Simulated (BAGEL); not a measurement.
# HF/6-31G(d) (density fitting with cc-pvqz-jkfit, spherical functions) run of CH3BF3Ge+ (SMILES [CH3][Ge+]([F])[B](F)F)

What is the vertical ionisation energy of CH3BF3Ge+ at HF/6-31G* (density fitting with cc-pvqz-jkfit, spherical functions)? 

The results are computed with BAGEL 1.2.2.

2 further runs of the same task are left out: 1 that didn't finish, 1 set aside as unsound or not needed.

## (1) Starting point

The species is CH3BF3Ge+ (9 atoms), meant as a singlet with charge +1. As SMILES, `[CH3][Ge+]([F])[B](F)F`. The shape comes from GFN2-xTB, which is rough for such elements, and wasn't checked as a minimum.

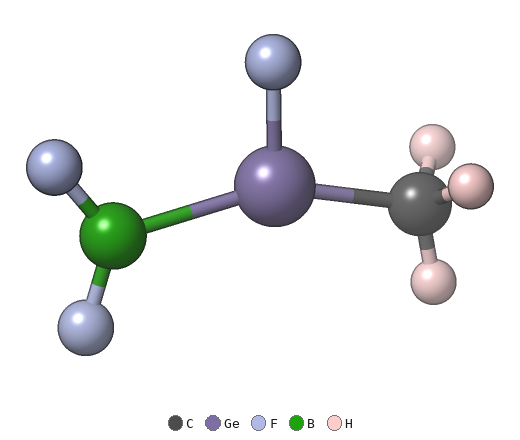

Viewed from a chosen angle; carbon dark grey, germanium purple, fluorine light blue, boron green, hydrogen pink.

## (2) The energy at HF/6-31G(d) (density fitting with cc-pvqz-jkfit, spherical functions)

hf.json

```json
{ "bagel": [

{
  "title": "molecule",
  "basis": "6-31gs.json",
  "df_basis": "cc-pvqz-jkfit",
  "angstrom": true,
  "geometry": [
    { "atom": "C", "xyz": [   -1.827570,   -0.232630,   -0.019740 ] },
    { "atom": "Ge", "xyz": [    0.127990,    0.202360,   -0.000590 ] },
    { "atom": "F", "xyz": [    0.165210,    1.931220,   -0.020140 ] },
    { "atom": "B", "xyz": [    2.303130,   -0.280720,    0.029180 ] },
    { "atom": "F", "xyz": [    3.084040,    0.724700,    0.087070 ] },
    { "atom": "F", "xyz": [    2.676590,   -1.500590,   -0.012720 ] },
    { "atom": "H", "xyz": [   -2.003290,   -1.308940,   -0.075000 ] },
    { "atom": "H", "xyz": [   -2.263930,    0.280640,   -0.885140 ] },
    { "atom": "H", "xyz": [   -2.262170,    0.183950,    0.897070 ] }
  ]
},
{
  "title": "hf",
  "charge": 1
},
{
  "title": "print",
  "file": "orbitals.molden",
  "orbitals": true
}

]}
```

The basis set 6-31G* is read from a file made from the Basis Set Exchange's data (not shown).

The run is started by

```console
$ BAGEL_NUM_THREADS=1 BAGEL hf.json > hf.out
```

What it wrote:

```text
* using 1 threads per process

  ===============================================================
  ===============================================================

  *** Geometry ***

  { "atom" : "C", "xyz" : [     -3.453607,     -0.439607,     -0.037303 ] },
  { "atom" : "Ge", "xyz" : [      0.241866,      0.382405,     -0.001115 ] },
  { "atom" : "F", "xyz" : [      0.312202,      3.649477,     -0.038059 ] },
  { "atom" : "B", "xyz" : [      4.352285,     -0.530484,      0.055142 ] },
  { "atom" : "F", "xyz" : [      5.827991,      1.369485,      0.164538 ] },
  { "atom" : "F", "xyz" : [      5.058022,     -2.835704,     -0.024037 ] },
  { "atom" : "H", "xyz" : [     -3.785669,     -2.473538,     -0.141729 ] },
  { "atom" : "H", "xyz" : [     -4.278208,      0.530333,     -1.672672 ] },
  { "atom" : "H", "xyz" : [     -4.274882,      0.347615,      1.695217 ] },

  Number of auxiliary basis functions:      901

  Since a DF basis is specified, we compute 2- and 3-index integrals:
    o Being stored without compression. Storage requirement is 0.084 GB

  Number of basis functions:      108
  Number of electrons      :       73

    * METHOD: MOLECULE                             1.58

  *** RHF ***

  === Nuclear Repulsion ===
   431.1160584516

      * DIIS with orbital gradients will be used.

  === RHF iteration (6-31gs.json) ===
      0      -2437.19852001          0.01977439           0.44
      1      -2437.40309343          0.01420069           0.40
      2      -2437.54827051          0.00137998           0.42
      3      -2437.55053854          0.00062523           0.40
      4      -2437.55090302          0.00010279           0.40
      5      -2437.55092194          0.00003240           0.43
      6      -2437.55092382          0.00001254           0.40
      7      -2437.55092418          0.00000357           0.41
      8      -2437.55092421          0.00000094           0.40
      9      -2437.55092421          0.00000030           0.40
     10      -2437.55092421          0.00000014           0.40
     11      -2437.55092421          0.00000005           0.40
     12      -2437.55092421          0.00000002           0.40
     13      -2437.55092421          0.00000001           0.40
    * SCF iteration converged.

    * Permanent dipole moment:
           (    1.353885,     1.193130,    -0.001499) a.u.

    * METHOD: HF                                   6.45

    * METHOD: PRINT                                0.02

  ===============================================================
```

Run time: 8.4 s. Hardware: 1 thread of Intel Xeon Platinum 8259CL at 2.50GHz (Skylake/Cascade Lake), shared host; peak memory 0.31 GiB.

## (3) Doublet [CH3BF3Ge]2+

hf.json

```json
{ "bagel" : [

{
  "title" : "molecule",
  "basis" : "6-31gs.json",
  "df_basis" : "cc-pvqz-jkfit",
  "angstrom" : true,
  "geometry" : [
    { "atom" : "C", "xyz" : [   -1.827570,   -0.232630,   -0.019740 ] },
    { "atom" : "Ge", "xyz" : [    0.127990,    0.202360,   -0.000590 ] },
    { "atom" : "F", "xyz" : [    0.165210,    1.931220,   -0.020140 ] },
    { "atom" : "B", "xyz" : [    2.303130,   -0.280720,    0.029180 ] },
    { "atom" : "F", "xyz" : [    3.084040,    0.724700,    0.087070 ] },
    { "atom" : "F", "xyz" : [    2.676590,   -1.500590,   -0.012720 ] },
    { "atom" : "H", "xyz" : [   -2.003290,   -1.308940,   -0.075000 ] },
    { "atom" : "H", "xyz" : [   -2.263930,    0.280640,   -0.885140 ] },
    { "atom" : "H", "xyz" : [   -2.262170,    0.183950,    0.897070 ] }
  ]
},
{ "title" : "uhf", "charge" : 2, "nopen" : 1 },
{ "title" : "print", "file" : "orbitals.molden", "orbitals" : true }

]}
```

The basis set 6-31G* is read from a file made from the Basis Set Exchange's data (not shown).

The run is started by

```console
$ BAGEL_NUM_THREADS=1 BAGEL hf.json > hf.out
```

What it wrote:

```text
* using 1 threads per process

  ===============================================================
  ===============================================================

  *** Geometry ***

  { "atom" : "C", "xyz" : [     -3.453607,     -0.439607,     -0.037303 ] },
  { "atom" : "Ge", "xyz" : [      0.241866,      0.382405,     -0.001115 ] },
  { "atom" : "F", "xyz" : [      0.312202,      3.649477,     -0.038059 ] },
  { "atom" : "B", "xyz" : [      4.352285,     -0.530484,      0.055142 ] },
  { "atom" : "F", "xyz" : [      5.827991,      1.369485,      0.164538 ] },
  { "atom" : "F", "xyz" : [      5.058022,     -2.835704,     -0.024037 ] },
  { "atom" : "H", "xyz" : [     -3.785669,     -2.473538,     -0.141729 ] },
  { "atom" : "H", "xyz" : [     -4.278208,      0.530333,     -1.672672 ] },
  { "atom" : "H", "xyz" : [     -4.274882,      0.347615,      1.695217 ] },

  Number of auxiliary basis functions:      901

  Since a DF basis is specified, we compute 2- and 3-index integrals:
    o Being stored without compression. Storage requirement is 0.084 GB

  Number of basis functions:      108
  Number of electrons      :       73

    * METHOD: MOLECULE                             1.55

  *** Open-shell HF ***

  === Nuclear Repulsion ===
   431.1160584516

      * DIIS with orbital gradients will be used.

  === UHF iteration (6-31gs.json) ===
      0      -2436.52874411          0.04140028           0.80
      1      -2436.70358812          0.03543671           0.77
      2      -2436.80754746          0.02561985           0.78
      3      -2436.93456795          0.00128222           0.76
      4      -2436.93584593          0.00072897           0.79
      5      -2436.93625189          0.00028575           0.76
      6      -2436.93642448          0.00016409           0.76
      7      -2436.93651020          0.00008738           0.81
      8      -2436.93653598          0.00004022           0.76
      9      -2436.93653985          0.00002426           0.77
     10      -2436.93654182          0.00001462           0.76
     11      -2436.93654255          0.00000816           0.77
     12      -2436.93654275          0.00000460           0.79
     13      -2436.93654280          0.00000215           0.76
     14      -2436.93654281          0.00000131           0.76
     15      -2436.93654281          0.00000086           0.77
     16      -2436.93654282          0.00000047           0.77
     17      -2436.93654282          0.00000030           0.76
     18      -2436.93654282          0.00000020           0.76
     19      -2436.93654282          0.00000013           0.79
     20      -2436.93654282          0.00000009           0.76
     21      -2436.93654282          0.00000005           0.77
     22      -2436.93654282          0.00000003           0.76
     23      -2436.93654282          0.00000002           0.77
     24      -2436.93654282          0.00000001           0.76
    * SCF iteration converged.

    * S^2 (UHF) is 0.8122

    * Permanent dipole moment:
           (    2.666973,     1.517538,     0.009898) a.u.

    * METHOD: UHF                                 20.03

    * METHOD: PRINT                                0.02

  ===============================================================
```

It took 22 s on 1 thread of Intel Xeon Platinum 8259CL at 2.50GHz (Skylake/Cascade Lake), shared host; peak memory 0.31 GiB.

## (4) Results

Level: HF/6-31G* (density fitting with cc-pvqz-jkfit, spherical functions).

```
                                            quantity           value
                     singlet CH3BF3Ge+: total energy  -2437.55092 Eh
                      singlet CH3BF3Ge+: HOMO energy       -17.77 eV
                      singlet CH3BF3Ge+: LUMO energy        -5.79 eV
                    singlet CH3BF3Ge+: HOMO–LUMO gap        11.99 eV
                  doublet [CH3BF3Ge]2+: total energy  -2436.93654 Eh
                          doublet [CH3BF3Ge]2+: ⟨S²⟩           0.812
vertical ionisation energy (to the doublet dication)       16.718 eV
```

**Reading.** The vertical ionisation energy comes to 16.72 eV (386 kcal/mol). −ε(HOMO) before ionisation, 17.77 eV, is 1.05 eV above this ionisation energy.
